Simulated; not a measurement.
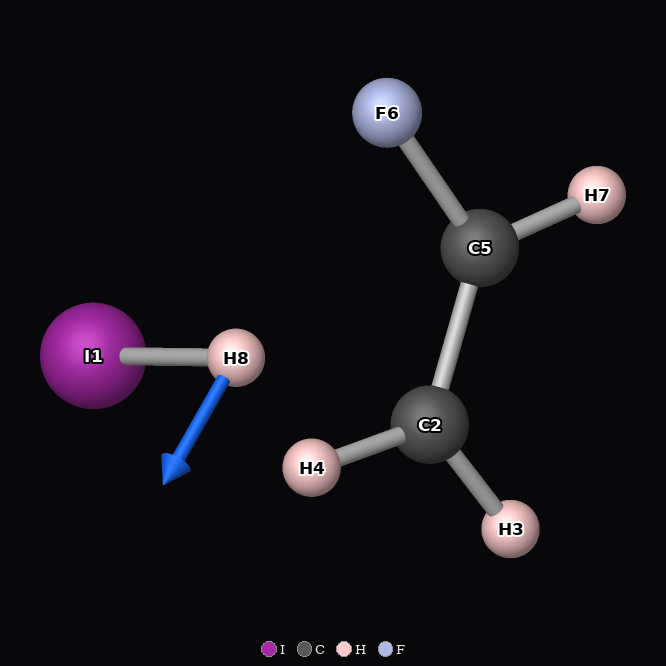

The arrows show one normal mode. Harmonic vibrations computed with RKS PBE0-D4/def2-TZVP, core potentials on I at a stationary point of the same level.

**Estimate its harmonic wavenumber.**

259 cm⁻¹; it is mode 5 of 18 counted from the lowest.

The PBE0-D4/def2-TZVP vibrational analysis behind this (8 atoms in its input) needed 57 s of wall time on 4 threads (processor not recorded). The program was a development build.
